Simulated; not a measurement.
**Two runs on CH$_{7}$B$_{2}$NSi**

System: CH$_{7}$B$_{2}$NSi, SMILES C[Si]1(N)BB1.
Method of the first run: RKS wB97M-V/def2-SVP.

The geometry comes from this level: PBE0-D4/def2-TZVP. Text and figures count atoms from 1; the logs count them from 0 in places.

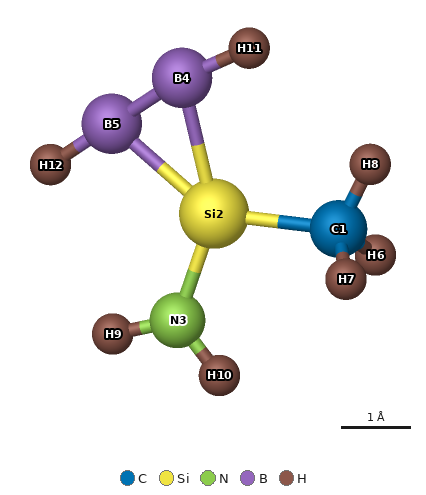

Figure 1. The structure (ball-and-stick view, seen at a tilt; atoms are numbered from 1 in the order of the input).

### The input, the first run
```yaml
crystal:
  periodic: [false, false, false]
  atoms:
    - {symbol: C, position_ang: [-1.308324, -0.471180, 0.871927]}
    - {symbol: Si, position_ang: [0.184610, 0.066032, -0.113761]}
    - {symbol: N, position_ang: [1.351803, 0.460305, 1.052296]}
    - {symbol: B, position_ang: [-0.287673, -0.316891, -2.113030]}
    - {symbol: B, position_ang: [0.900539, 0.525536, -1.925366]}
    - {symbol: H, position_ang: [-1.636834, 0.350256, 1.515283]}
    - {symbol: H, position_ang: [-1.047524, -1.318750, 1.511678]}
    - {symbol: H, position_ang: [-2.136245, -0.759072, 0.227032]}
    - {symbol: H, position_ang: [2.270190, 0.797538, 0.822084]}
    - {symbol: H, position_ang: [1.175522, 0.416378, 2.041838]}
    - {symbol: H, position_ang: [-1.336623, -0.860171, -2.090620]}
    - {symbol: H, position_ang: [1.947458, 1.055017, -1.765262]}
basis:
  gaussian: {orbitals: def2-SVP}
hamiltonian: {xc: {name: wB97M-V}}
output: {orbitals: {seedname: orbitals}}
```

Hardware: 4 threads of Oxide Virtual Turin-like, 27 GiB of memory available, shared host.

### Output (the first run)
```
Functional definition: wB97M-V
  parameter omega = 0.3/bohr
  parameter cx = 0.15
  parameter cx01 = 1.007
  parameter cx10 = 0.259
  parameter css00 = 0.443
  parameter css04 = -1.437
  parameter css10 = -4.535
  parameter css20 = -3.390
  parameter css43 = 4.278
  parameter cos00 = 1.000
  parameter cos10 = 1.358
  parameter cos20 = 2.924
  parameter cos21 = -8.812
  parameter cos60 = -1.390
  parameter cos61 = 9.142
  parameter b = 6.0
  parameter c = 0.01
  gx(w, u) = 1 - cx + cx01*u + cx10*w
  gss(w, u) = css00 + css04*u^4 + css10*w + css20*w^2 + css43*w^4*u^3
  gos(w, u) = cos00 + cos10*w + (cos20 + cos21*u)*w^2 + (cos60 + cos61*u)*w^6
  exchange = spin_sum(e_x_unif_sr(omega)*gx(b97_w, b97_u_x)) + cx*exact_x_sr(omega) + exact_x_lr(omega)
  correlation = spin_sum(e_c_pw_mod_same_spin*gss(b97_w, b97_u_same))
      + integral(e_c_pw_mod_opposite_spin*gos(b97_w_opposite, b97_u_opposite)) + vv10(b, c)
1240 factors; their error is unknown
364 factors; integrals over basis functions are off by at most 1.0e-5 eV
mean field evaluation 1: about -11855.7537 eV, gradient 4.9e1 eV
mean field evaluation 2: about -11858.3110 eV, gradient 3.9e1 eV
mean field evaluation 4: about -11861.5403 eV, gradient 1.5e0 eV
mean field evaluation 8: about -11861.5521 eV, gradient 1.3e-1 eV
mean field evaluation 16: about -11861.5512 eV, gradient 6.6e-4 eV
mean field -11861.55116293 eV, -435.9039651894 hartree, gradient 4.6e-5 eV, S^2 0.000000; 0 other end points of the search recorded, 0 dependent functions left out
reference -11861.55120780 eV, -435.9039668383 hartree; 22, 22 occupied and 87, 87 virtual orbitals, 1240 factors
Total energy: -11861.55120780 eV, -435.9039668383 hartree
```

The second run used a changed input.

### The two runs side by side

```csv
quantity,the first run,the second run
outcome,converged,converged
total energy (hartree),−435.903967,−436.205466
HOMO (eV),−7.83,−7.97
LUMO (eV),1.26,0.94
basis functions,109,508
wall time (shared host),3.2 s,15 s
```

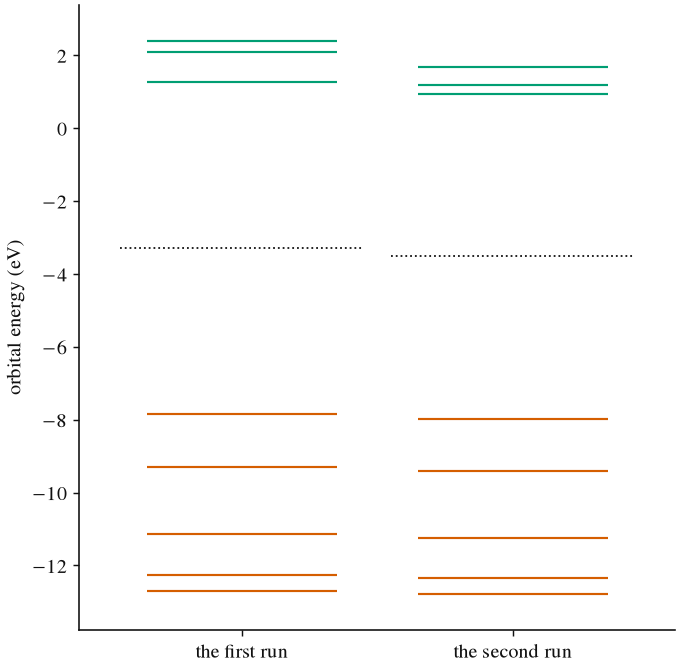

Figure 2. The five highest filled and three lowest empty orbital energies of the two runs; the dotted lines part filled from empty levels. The HOMO–LUMO gap is 9.09 eV in the first run and 8.91 eV in the second run.

What was changed in the input?

The change (lines with − go, lines with + come):
```diff
-  gaussian: {orbitals: def2-SVP}
+  gaussian: {orbitals: "def2-QZVPP.json"}
```

The total energy of the second run is 189.2 kcal/mol lower, which measures the change of settings and not a stability. The HOMO goes from −7.83 to −7.97 eV. The LUMO goes from 1.26 to 0.94 eV. The basis functions go from 109 to 508. On the same kind of shared host the second run took about 4.7 times as long.

### Output (the second run)
```
Functional definition: wB97M-V
  parameter omega = 0.3/bohr
  parameter cx = 0.15
  parameter cx01 = 1.007
  parameter cx10 = 0.259
  parameter css00 = 0.443
  parameter css04 = -1.437
  parameter css10 = -4.535
  parameter css20 = -3.390
  parameter css43 = 4.278
  parameter cos00 = 1.000
  parameter cos10 = 1.358
  parameter cos20 = 2.924
  parameter cos21 = -8.812
  parameter cos60 = -1.390
  parameter cos61 = 9.142
  parameter b = 6.0
  parameter c = 0.01
  gx(w, u) = 1 - cx + cx01*u + cx10*w
  gss(w, u) = css00 + css04*u^4 + css10*w + css20*w^2 + css43*w^4*u^3
  gos(w, u) = cos00 + cos10*w + (cos20 + cos21*u)*w^2 + (cos60 + cos61*u)*w^6
  exchange = spin_sum(e_x_unif_sr(omega)*gx(b97_w, b97_u_x)) + cx*exact_x_sr(omega) + exact_x_lr(omega)
  correlation = spin_sum(e_c_pw_mod_same_spin*gss(b97_w, b97_u_same))
      + integral(e_c_pw_mod_opposite_spin*gos(b97_w_opposite, b97_u_opposite)) + vv10(b, c)
1539 factors; their error is unknown
450 factors; integrals over basis functions are off by at most 8.8e-6 eV
mean field evaluation 1: about -11861.4650 eV, gradient 6.3e1 eV
mean field evaluation 2: about -11864.6338 eV, gradient 5.1e1 eV
mean field evaluation 4: about -11869.7380 eV, gradient 2.1e0 eV
mean field evaluation 8: about -11869.7565 eV, gradient 8.0e-2 eV
mean field evaluation 16: about -11869.7553 eV, gradient 3.0e-4 eV
mean field -11869.75534902 eV, -436.2054634674 hartree, gradient 3.7e-5 eV, S^2 0.000000; 0 other end points of the search recorded, 0 dependent functions left out
reference -11869.75541682 eV, -436.2054659588 hartree; 22, 22 occupied and 486, 486 virtual orbitals, 1539 factors
Total energy: -11869.75541682 eV, -436.2054659588 hartree
```
